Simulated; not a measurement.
# Co3H: one candidate structure

Aim: relax Co3H from this start, ReO3 type (Pm-3m, No. 221), and see where it ends.

Program: an electronic-structure code. Level of theory: DFT PBE, scalar-relativistic, plane waves, PAW. These are calculated values, not measurements.

### Step 1. The structure to begin with

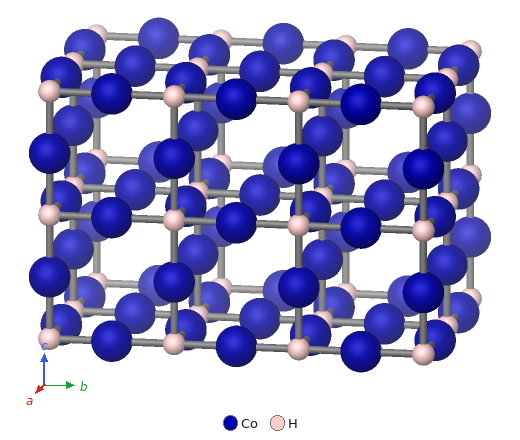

The starting structure, seen slightly off an axis (cobalt blue, hydrogen pink). 2×3×2 cells are drawn. Atoms on the faces are drawn again on the opposite ones.

Structure file:

```cif
data_structure
_symmetry_space_group_name_H-M 'P 1'
_symmetry_Int_Tables_number 1
_cell_length_a 3.3431
_cell_length_b 3.3431
_cell_length_c 3.3431
_cell_angle_alpha 90.000
_cell_angle_beta 90.000
_cell_angle_gamma 90.000
_cell_volume 37.36
loop_
_atom_site_label
_atom_site_type_symbol
_atom_site_fract_x
_atom_site_fract_y
_atom_site_fract_z
_atom_site_occupancy
Co1 Co 0.50000 0.00000 0.00000 1
Co2 Co 0.00000 0.50000 0.00000 1
Co3 Co 0.00000 0.00000 0.50000 1
H1 H 0.00000 0.00000 0.00000 1
```

### Step 2. Quick check of gap, pressure and forces

Contents of input.yaml:

```yaml
crystal:
  lattice:
    - [3.3431070688, 0.0, 0.0]
    - [0.0, 3.3431070688, 0.0]
    - [0.0, 0.0, 3.3431070688]
  atoms:
    - { symbol: Co, position: [0.5, 0.0, 0.0], spin: 3.0 }
    - { symbol: Co, position: [0.0, 0.5, 0.0], spin: 3.0 }
    - { symbol: Co, position: [0.0, 0.0, 0.5], spin: 3.0 }
    - { symbol: H, position: [0.0, 0.0, 0.0] }
basis:
  ecutwfc: 420
kpoints:
  mp_grid: { grid: [6, 6, 6] }
hamiltonian:
  xc: pbe
scf:
  occupations: { method: gaussian, width: 0.1 }
  lower_state_search: "off"
output:
  forces: true
  stress: true
  eigenvalues: true
  populations: true
magnetization:
  spin_polarized: true
```

Launch:

```sh
> dft run input.yaml --threads 1 --pin off --max-ram 2560MiB --backend cpu --events-out ev --progress --plain --runs-dir out
```

Output, cut to the lines that bear on the results:

```text
[...]
SCF converged after 12 iterations
Magnetization: 4.4126 μB (28.2063 up, 23.7937 down)
Absolute magnetization: 4.7846 μB (∫|ρ↑−ρ↓|, with the PAW one-centre terms)
Spin contamination: 0.0639 ħ² per cell (⟨S²⟩ above its minimum at these occupations)
Per-site moments (μB) at R_I (Å): [(1.367948203331111, 0.6895158329400001), (1.3679482033311103, 0.6895158329400001), (1.367948203331111, 0.6895158329400001), (-0.019888799428287293, 0.6895158329400001)]
Free energy (F): -15391.731350 eV
[...]
E sigma→0 (E₀):  -15391.719180 eV
Entropy (-TS):   -0.024341 eV (-6.085 meV/atom)
Fermi energy:    16.386484 eV
[...]
--- Forces (eV/Å), atoms counted from 1 ---
  atom   1  Co     0.00000000    -0.00000000    -0.00000000
  atom   2  Co     0.00000000     0.00000000    -0.00000000
  atom   3  Co     0.00000000    -0.00000000     0.00000000
  atom   4  H     -0.00000000     0.00000000     0.00000000
[...]
--- Stress (GPa, compression-positive) ---
       25.419587       0.000000       0.000000
       -0.000000      25.419587       0.000000
        0.000000       0.000000      25.419587
  P = ⅓ Tr σ = 25.4196 GPa (254.196 kbar)
--- Band table (eV; the first three rows and the last of 40) ---
[...]
--- Löwdin populations: 4 sites ---
  site symbol       q [e]    m [muB]
     0     Co     16.7652     1.5147
     1     Co     16.7652     1.5147
     2     Co     16.7652     1.5147
     3      H      1.1966    -0.0113
  spilling = 0.009762 (of n_electrons = 52.000000)
```

Wall time 3.6 s (1 thread of Arm Neoverse V2, shared host); peak memory 0.3 GiB.

By site:

| atom | moment in the atom's sphere (μB) | Löwdin electrons |
| --- | --- | --- |
| Co1 | 1.37 | 16.77 |
| Co2 | 1.37 | 16.77 |
| Co3 | 1.37 | 16.77 |
| H4 | -0.02 | 1.20 |

The Löwdin counts miss 0.51 of the 52 electrons, which the atomic orbitals do not span, so they are no charges.

From the probe: pressure 25.4 GPa, largest force 0.00 eV/Å, gap on this mesh none (metal). Stress or forces are large, so a loose relaxation on a coarse mesh comes first.

### Step 3. Rough relaxation on the coarse mesh

Changes to input.yaml since step 2:

```diff
@@ -6,5 +6,5 @@
   atoms:
-    - { symbol: Co, position: [0.5, 0.0, 0.0], spin: 3.0 }
-    - { symbol: Co, position: [0.0, 0.5, 0.0], spin: 3.0 }
-    - { symbol: Co, position: [0.0, 0.0, 0.5], spin: 3.0 }
+    - { symbol: Co, position: [0.5, 0.0, 0.0], spin: 1.5 }
+    - { symbol: Co, position: [0.0, 0.5, 0.0], spin: 1.5 }
+    - { symbol: Co, position: [0.0, 0.0, 0.5], spin: 1.5 }
     - { symbol: H, position: [0.0, 0.0, 0.0] }
@@ -26 +26,6 @@
   spin_polarized: true
+relax:
+  adjacent_minimum: "off"
+  f_tol: 0.04
+  max_steps: 70
+  cell: { stress_tol: 0.4 }
```

Launch:

```sh
> dft run input.yaml --threads 1 --pin off --max-ram 2560MiB --backend cpu --events-out ev --progress --plain --runs-dir out
```

Output:

```text
Warning: RAYON_NUM_THREADS=1 ignored (pool sized by the plan → 1); use --threads N
Engine: dft, aarch64-unknown-linux-gnu
Pseudopotentials: kind: paw
Pseudopotential: Co, paw, valence charge 17, recommended cutoff 420 eV (normal), Co.paw
Pseudopotential: H, paw, valence charge 1, recommended cutoff 420 eV (normal), H.paw
Functional definition: PBE
  parameter kappa = 0.804
  parameter beta = 0.06672455060314922
  exchange = pbe_x(kappa = kappa, mu = beta*pi^2/3)
  correlation = pbe_c(beta = beta)
Crystal: 4 atoms, lattice volume = 37.364 Å³
Basis set: ecut = 420 eV, 739 PW (Γ), exchange–correlation on 48×48×48 points (8 copies of the dense FFT grid, shifted against one another)
Bands: 34, of which v1, the nominal top of the filled ones, is band 26 counted from 1 (25 counted from 0)
Symmetry: 48 space group operations
Space group: Pm-3m (ITA 221), of the structure as read, at distance tolerance 3.3e-5 Å
Magnetic group: BNS 221.92 (UNI 1594), of the structure as read, at distance tolerance 3.3e-5 Å
k-points: 20 of 216
Non-local potential: Co, projectors of the file, l = 0: 3, l = 1: 2, l = 2: 3, l = 3: 1
Non-local potential: H, projectors of the file, l = 0: 2, l = 1: 1
PAW form: soft (Blöchl's): semilocal exchange-correlation on the pseudo side does not see the compensation charge
PAW one-centre angular grid: Co, 590 points (default); XC on 64 Gauss nodes
PAW one-centre angular grid: H, 110 points (default); XC on 64 Gauss nodes
Initial density: superposition of atomic densities (chi_scale 0.1, normalization cell)
Starting moments: Σ|m| = 4.5 μB on 3 of 4 sites
Initial wavefunctions: pseudopotential atomic-orbital guess
Functional: x = pbe(κ = 0.804, μ = 0.2195149727645171), c = pbe(β = 0.06672455060314922)
iter 1 solved again at ethr=2.49e-3 eV; its pass at ethr=3.10e-3 eV (dr2=1.29e0 eV) is discarded
SCF iter   1: F=—  HF=-15392.046639 eV  |F-HF|=—  |Δ(HF+E_count)|=         —  Δρ=3.68e-2 (↑3.55e-2 ↓3.68e-2)  dr2=1.30e0  dr2_m=2.75e-1  M=4.131 μB ∫|m|=4.240 μB  β_m=1.00  ethr=2.49e-3  ⟨swp⟩=1.0  Hψ=6475  notcnv=0
preconditioner: auto → Kerker (q_TF=auto, 2.883 Å⁻¹)  [metal: Δε(μ)=0.018 eV  Ē_g=8.171 eV  σ=0.100 eV  W_gap=0.10  n_scr=18 (ndim 8)  ℏωp=32.1 eV  f_vac=0.000  D(μ)=3.39/eV (n_scr^D=32)]
spin=Collinear: Kerker preconditioning applied to the charge; magnetization (m = ρ↑ − ρ↓) channel mixes plain (no charge-response kernel on spin).
SCF iter   2: F=—  HF=-15391.925460 eV  |F-HF|=—  |Δ(HF+E_count)|=   1.21e-1  Δρ=1.94e-2 (↑1.84e-2 ↓1.94e-2)  dr2=8.35e-1  dr2_m=1.78e-2  M=4.115 μB ∫|m|=4.389 μB  β_m=1.00  ethr=2.49e-3  ⟨swp⟩=2.0  Hψ=1684  notcnv=0
SCF iter   3: F=—  HF=-15391.656344 eV  |F-HF|=—  |Δ(HF+E_count)|=   2.69e-1  Δρ=9.26e-3 (↑6.38e-3 ↓9.26e-3)  dr2=8.96e-2  dr2_m=5.44e-3  M=4.112 μB ∫|m|=4.434 μB  β_m=1.00  ethr=1.61e-3  ⟨swp⟩=2.7  Hψ=2337  notcnv=0  defer=36
SCF iter   4: F=—  HF=-15391.683625 eV  |F-HF|=—  |Δ(HF+E_count)|=   2.73e-2  Δρ=6.97e-3 (↑6.97e-3 ↓6.52e-3)  dr2=3.89e-2  dr2_m=1.25e-3  M=4.130 μB ∫|m|=4.472 μB  β_m=1.00  ethr=1.72e-4  ⟨swp⟩=1.9  Hψ=1883  notcnv=0  defer=71
SCF iter   5: F=—  HF=-15391.693548 eV  |F-HF|=—  |Δ(HF+E_count)|=   9.92e-3  Δρ=4.92e-3 (↑1.99e-3 ↓4.92e-3)  dr2=4.70e-3  dr2_m=1.84e-3  M=4.162 μB ∫|m|=4.517 μB  β_m=1.00  ethr=7.48e-5  ⟨swp⟩=2.0  Hψ=2072  notcnv=0  defer=71
SCF iter   6: F=—  HF=-15391.707787 eV  |F-HF|=—  |Δ(HF+E_count)|=   1.42e-2  Δρ=4.10e-3 (↑2.36e-3 ↓4.10e-3)  dr2=4.88e-3  dr2_m=7.34e-4  M=4.188 μB ∫|m|=4.548 μB  β_m=1.00  ethr=9.04e-6  ⟨swp⟩=1.6  Hψ=1640  notcnv=0  defer=71
SCF iter   7: F=—  HF=-15391.716842 eV  |F-HF|=—  |Δ(HF+E_count)|=   9.05e-3  Δρ=1.84e-3 (↑1.00e-3 ↓1.84e-3)  dr2=6.00e-4  dr2_m=5.40e-4  M=4.208 μB ∫|m|=4.573 μB  β_m=1.00  ethr=9.04e-6  ⟨swp⟩=2.0  Hψ=2096  notcnv=0  defer=71
SCF iter   8: F=—  HF=-15391.721858 eV  |F-HF|=—  |Δ(HF+E_count)|=   5.02e-3  Δρ=1.55e-3 (↑8.77e-4 ↓1.55e-3)  dr2=3.60e-4  dr2_m=4.18e-4  M=4.229 μB ∫|m|=4.596 μB  β_m=1.00  ethr=1.15e-6  ⟨swp⟩=2.2  Hψ=2121  notcnv=0  defer=71
SCF iter   9: F=—  HF=-15391.724964 eV  |F-HF|=—  |Δ(HF+E_count)|=   3.11e-3  Δρ=1.54e-3 (↑1.54e-3 ↓3.69e-4)  dr2=3.10e-4  dr2_m=2.78e-4  M=4.244 μB ∫|m|=4.615 μB  β_m=1.00  ethr=6.92e-7  ⟨swp⟩=2.1  Hψ=2080  notcnv=0  defer=71
SCF iter  10: F=—  HF=-15391.727053 eV  |F-HF|=—  |Δ(HF+E_count)|=   2.09e-3  Δρ=1.32e-3 (↑1.32e-3 ↓5.60e-4)  dr2=1.33e-4  dr2_m=2.83e-4  M=4.260 μB ∫|m|=4.632 μB  β_m=0.30  ethr=5.97e-7  ⟨swp⟩=2.0  Hψ=1633  notcnv=0  defer=71
Mixer restart at iter 10: flushing history
spin-set hold released at iteration 10 (site moments contracting): the magnetisation degrees of freedom join the quasi-Newton model from the next iteration; the mixer history was flushed
SCF iter  11: F=—  HF=-15391.728701 eV  |F-HF|=—  |Δ(HF+E_count)|=   1.65e-3  Δρ=1.64e-3 (↑1.64e-3 ↓1.06e-3)  dr2=8.12e-5  dr2_m=6.07e-4  M=4.274 μB ∫|m|=4.646 μB  β_m=0.42  ethr=2.57e-7  ⟨swp⟩=2.0  Hψ=2110  notcnv=0  defer=71
SCF iter  12: F=—  HF=-15391.730803 eV  |F-HF|=—  |Δ(HF+E_count)|=   2.10e-3  Δρ=1.92e-3 (↑1.57e-3 ↓1.92e-3)  dr2=3.78e-5  dr2_m=1.03e-3  M=4.322 μB ∫|m|=4.696 μB  β_m=0.57  ethr=1.56e-7  ⟨swp⟩=2.4  Hψ=2401  notcnv=0  defer=71
SCF iter  13: F=—  HF=-15391.731448 eV  |F-HF|=—  |Δ(HF+E_count)|=   6.45e-4  Δρ=1.55e-3 (↑1.55e-3 ↓6.68e-4)  dr2=8.15e-4  dr2_m=6.99e-5  M=4.374 μB ∫|m|=4.749 μB  β_m=0.58  ethr=7.28e-8  ⟨swp⟩=2.6  Hψ=2650  notcnv=0  defer=71
SCF iter  14: F=—  HF=-15391.731361 eV  |F-HF|=—  |Δ(HF+E_count)|=   8.64e-5  Δρ=2.96e-4 (↑1.52e-4 ↓2.96e-4)  dr2=3.98e-5  dr2_m=8.98e-6  M=4.412 μB ∫|m|=4.784 μB  β_m=0.64  ethr=7.28e-8  ⟨swp⟩=2.5  Hψ=2517  notcnv=0  defer=71
SCF iter  15: F=—  HF=-15391.731346 eV  |F-HF|=—  |Δ(HF+E_count)|=   1.56e-5  Δρ=9.78e-5 (↑7.81e-5 ↓9.78e-5)  dr2=4.08e-6  dr2_m=8.69e-7  M=4.415 μB ∫|m|=4.787 μB  β_m=0.82  ethr=7.28e-8  ⟨swp⟩=2.0  Hψ=1733  notcnv=0  defer=71
SCF iter  16: F=—  HF=-15391.731350 eV  |F-HF|=—  |Δ(HF+E_count)|=   4.87e-6  Δρ=9.46e-5 (↑5.75e-5 ↓9.46e-5)  dr2=3.99e-6  dr2_m=2.02e-7  M=4.413 μB ∫|m|=4.785 μB  β_m=0.91  ethr=7.84e-9  ⟨swp⟩=2.0  Hψ=2078  notcnv=0  defer=71
SCF iter  17: F=—  HF=-15391.731350 eV  |F-HF|=—  |Δ(HF+E_count)|=   4.66e-7  Δρ=1.54e-5 (↑1.07e-5 ↓1.54e-5)  dr2=2.22e-7  dr2_m=4.50e-9  M=4.412 μB ∫|m|=4.784 μB  β_m=0.96  ethr=7.67e-9  ⟨swp⟩=2.0  Hψ=1799  notcnv=0  defer=71
SCF iter  18: F=—  HF=-15391.731350 eV  |F-HF|=—  |Δ(HF+E_count)|=   1.59e-8  Δρ=1.30e-5 (↑9.01e-6 ↓1.30e-5)  dr2=1.45e-7  dr2_m=1.91e-9  M=4.412 μB ∫|m|=4.784 μB  β_m=0.98  ethr=1.92e-10  ⟨swp⟩=8.8  Hψ=4916  notcnv=0
SCF iter  19: F=-15391.731350 eV  HF=-15391.731350 eV  |F-HF|=3.02e-10  |Δ(HF+E_count)|=   1.51e-8  Δρ=2.61e-6 (↑2.61e-6 ↓2.12e-6)  dr2=3.40e-9  dr2_m=2.81e-10  M=4.412 μB ∫|m|=4.784 μB  ethr=1.92e-10  ⟨swp⟩=4.0  Hψ=3944  notcnv=0
SCF 1 converged in 19 iterations: F = -15391.731350 eV  dr2 = 3.40e-9
relax step   1: F+E_penalty+E_count = -15391.73134997 eV  Δ(F+E_penalty+E_count) = +0.000e0 eV  max|allowed force component| = 2.228e-28 eV/Å  Δτ_max = 0.0000 Å  P = +25.419 GPa  Ω = 37.364 Å³  (19 SCF iters, dr2 threshold 1.00e-7 eV, accepted)
[... from here on, the SCF cycles and remarks between the steps are left out ...]
relax step   2: F+E_penalty+E_count = -15391.99529795 eV  Δ(F+E_penalty+E_count) = -2.639e-1 eV  max|allowed force component| = 9.105e-30 eV/Å  Δτ_max = 0.0000 Å  P = +13.195 GPa  Ω = 39.578 Å³  energy of the carried Pulay correction = -3.187e-3 eV  (9 SCF iters, dr2 threshold 4.00e-7 eV, accepted)
relax step   3: F+E_penalty+E_count = -15392.10324291 eV  Δ(F+E_penalty+E_count) = -1.079e-1 eV  max|allowed force component| = 2.489e-29 eV/Å  Δτ_max = 0.0000 Å  P = +0.674 GPa  Ω = 42.280 Å³  energy of the carried Pulay correction = -6.838e-3 eV  (8 SCF iters, dr2 threshold 4.00e-7 eV, accepted)
relax step   4: F+E_penalty+E_count = -15392.10339844 eV  Δ(F+E_penalty+E_count) = -1.555e-4 eV  max|allowed force component| = 8.734e-29 eV/Å  Δτ_max = 0.0000 Å  P = +0.065 GPa  Ω = 42.436 Å³  energy of the carried Pulay correction = -7.041e-3 eV  (6 SCF iters, dr2 threshold 4.00e-7 eV, accepted)
relax step   5: F+E_penalty+E_count = -15392.11953014 eV  Δ(F+E_penalty+E_count) = -1.613e-2 eV  max|allowed force component| = 8.891e-29 eV/Å  Δτ_max = 0.0000 Å  P = +0.915 GPa  Ω = 42.436 Å³  stress off target by 9.15e-1 GPa  SCF on the basis re-selected at this cell (its energy is not comparable with the rows above)  (8 SCF iters)
relax step   6: F+E_penalty+E_count = -15392.11997084 eV  Δ(F+E_penalty+E_count) = -4.407e-4 eV  max|allowed force component| = 2.194e-29 eV/Å  Δτ_max = 0.0000 Å  P = +0.110 GPa  Ω = 42.671 Å³  energy of the carried Pulay correction = -3.087e-4 eV  (6 SCF iters, dr2 threshold 4.00e-7 eV, accepted)
relax step   7: F+E_penalty+E_count = -15392.12030033 eV  Δ(F+E_penalty+E_count) = -3.295e-4 eV  max|allowed force component| = 2.736e-30 eV/Å  Δτ_max = 0.0000 Å  P = +0.101 GPa  Ω = 42.671 Å³  stress off target by 1.01e-1 GPa  SCF on the basis re-selected at this cell (its energy is not comparable with the rows above)  (6 SCF iters)
basis re-selected at this cell: Δ(F+E_penalty+E_count) = -3.295e-4 eV, ΔP = -0.009 GPa vs the last step (what re-selecting the basis moved, of the pressure what is left beyond the Pulay correction that the steps carried, after the strain that the cell walked since its last selection, with what the two solves' SCF thresholds leave and, on support functions, any second-order correction that the steps lacked; it is no measure of the basis error at this ecutwfc). This SCF's stress stands 1.01e-1 GPa from its target on what of the cell is left free (relax.cell.stress_tol is 4.00e-1 GPa) and its largest allowed force component is 2.74e-30 eV/Å (relax.f_tol is 4.00e-2 eV/Å): within both
SCF converged after 6 iterations
Magnetization: 4.9237 μB (28.4618 up, 23.5382 down)
Absolute magnetization: 5.3163 μB (∫|ρ↑−ρ↓|, with the PAW one-centre terms)
Spin contamination: 0.0780 ħ² per cell (⟨S²⟩ above its minimum at these occupations)
Per-site moments (μB) at R_I (Å): [(1.5442123779643557, 0.7207303412248234), (1.5442123779643562, 0.7207303412248234), (1.5442123779643568, 0.7207303412248234), (-0.02300514626432129, 0.7207303412248234)]
Free energy (F): -15392.120300 eV
Harris-Foulkes:  -15392.120300 eV  (|F-HF|=8.19e-10)
Internal energy: -15392.095042 eV  (E = F + TS)
E sigma→0 (E₀):  -15392.107671 eV
Entropy (-TS):   -0.025259 eV (-6.315 meV/atom)
Fermi energy:    13.885523 eV
--- Per-component energies (eV) ---
  E_band       = -972.844840
  E_kinetic    = 1372.882850
  E_local      = -10237.983298  (includes V_loc(G=0)·N_el)
  E_nonlocal   = 1375.239389
  E_hartree    = 4309.748623
  E_xc         = -483.063416
  E_vxc        = -623.232841  (∫ρ·V_xc dr)
  E_paw        = -4553.404649  (= ΣΔE_a)
  E_vpaw       = -1479.248445  (= ΣTr[D̂ρ^β])
  E_aug_tail   = -0.000943  (compensation charges beyond the density's cutoff)
  E_ewald      = -7175.513598
  E_smearing   = -0.025259  (= −TS)
  E_closure    = 0.000000  (closes the sum)
  Σ components = -15392.120300   (vs F -15392.120300, Δ=0.00e0)
--- Forces (eV/Å), atoms counted from 1 ---
  atom   1  Co     0.00000000     0.00000000     0.00000000
  atom   2  Co     0.00000000    -0.00000000    -0.00000000
  atom   3  Co     0.00000000    -0.00000000     0.00000000
  atom   4  H     -0.00000000     0.00000000     0.00000000
  max |Σ_I F_I| component: 8.25e-30 eV/Å
--- Stress (GPa, compression-positive) ---
        0.100766       0.000000      -0.000000
        0.000000       0.100766      -0.000000
       -0.000000      -0.000000       0.100766
  P = ⅓ Tr σ = 0.1008 GPa (1.008 kbar)
--- Band table (eV; the first three rows and the last of 40) ---
  k-point 0 ↑: bands = ["-82.1806", "-82.1202", "-82.1202", "-45.5524", "-45.5524", "-45.5524", "-45.3917", "-45.3917", "-45.3917", "-45.3187", "-45.3187", "-45.3187", "2.7099", "8.2067", "9.8175", "9.8175", "9.8175", "10.2054", "10.2054", "12.0375", "12.0375", "12.0375", "12.5271", "12.5271", "13.3057", "13.4869", "13.4869", "13.4869", "17.2342", "17.2342", "17.2342", "20.0903", "23.3292", "23.3292"]
[... 3 lines left out ...]
--- Relaxed structure (5 steps of the walk, 5 accepted, 2 SCFs on fresh bases) ---
  F+E_penalty+E_count = -15392.12030033 eV   max|allowed force component| = 2.736e-30 eV/Å   (the final SCF, on the basis selected at the relaxed cell)
  cell:  # Å, volume = 42.6714 Å³
    - [3.494450139271871, -7.703719777548943e-34, 0.0]
    - [-7.703719777548943e-34, 3.494450139271871, -1.2839532962581572e-34]
    - [-1.4123486258839727e-33, -1.2839532962581572e-34, 3.494450139271871]
  atoms:
    - { symbol: Co, position: [0.5, -8.065257458566157e-34, 3.8405987897907774e-35] }
    - { symbol: Co, position: [1.0945706550910096e-33, 0.5, 7.681197579583737e-35] }
    - { symbol: Co, position: [6.336988003160115e-34, 3.0724790318363707e-34, 0.5] }
    - { symbol: H, position: [-1.2866005945807308e-33, 1.9202993948964138e-34, 3.8405987897977635e-35] }
--- Löwdin populations: 4 sites ---
  site symbol       q [e]    m [muB]
     0     Co     16.7478     1.6884
     1     Co     16.7478     1.6884
     2     Co     16.7478     1.6884
     3      H      1.2194    -0.0130
  spilling = 0.010329 (of n_electrons = 52.000000)
```

Run time: 19 s. Hardware: 1 thread of Arm Neoverse V2, shared host; peak memory 0.32 GiB.

The steps of the relaxation:

```csv
step,E - E(step 1) (eV/cell),largest force component (eV/Å),pressure (GPa),volume (Å³)
1,0.0000,0.0000,25.42,37.36
2,-0.2639,0.0000,13.20,39.58
3,-0.3719,0.0000,0.67,42.28
4,-0.3720,0.0000,0.06,42.44
5,-0.3882,0.0000,0.92,42.44
6,-0.3886,0.0000,0.11,42.67
7,-0.3890,0.0000,0.10,42.67
```

Step 1 is the start. Steps 5, 7 each repeat the geometry before them on a plane-wave basis chosen anew, so the energy can jump there without any move.

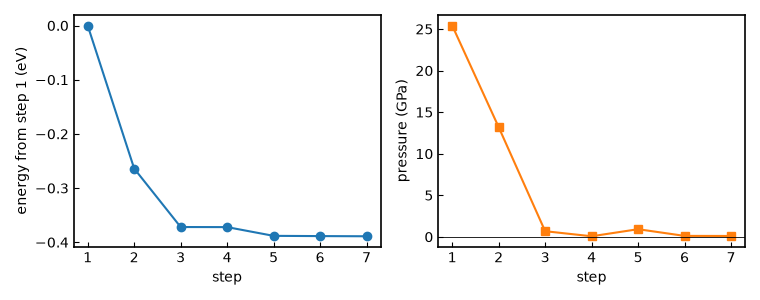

Energy and pressure along the relaxation.

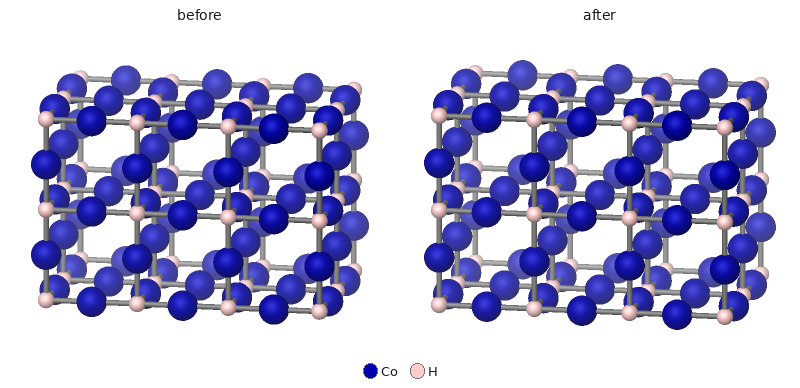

The structure before (left) and after (right) the relaxation, drawn at the same scale.

|  | before | after | change |
| --- | --- | --- | --- |
| a (Å) | 3.343 | 3.494 | +4.5 % |
| b (Å) | 3.343 | 3.494 | +4.5 % |
| c (Å) | 3.343 | 3.494 | +4.5 % |
| volume (Å³/atom) | 9.34 | 10.67 | +14.2 % |
| shortest distance (Å) | 1.672 | 1.747 | +4.5 % |
| space group (0.01 Å) | Pm-3m | Pm-3m | same |

Forces and stress were held to the start's 48 operations: a distortion of lower symmetry was not tested.

Site by site:

| atom | moment in the atom's sphere (μB) | Löwdin electrons |
| --- | --- | --- |
| Co1 | 1.54 | 16.75 |
| Co2 | 1.54 | 16.75 |
| Co3 | 1.54 | 16.75 |
| H4 | -0.02 | 1.22 |

The Löwdin counts miss 0.54 of the 52 electrons, which the atomic orbitals do not span, so they are no charges.

(Continued in part 2 of 3.)
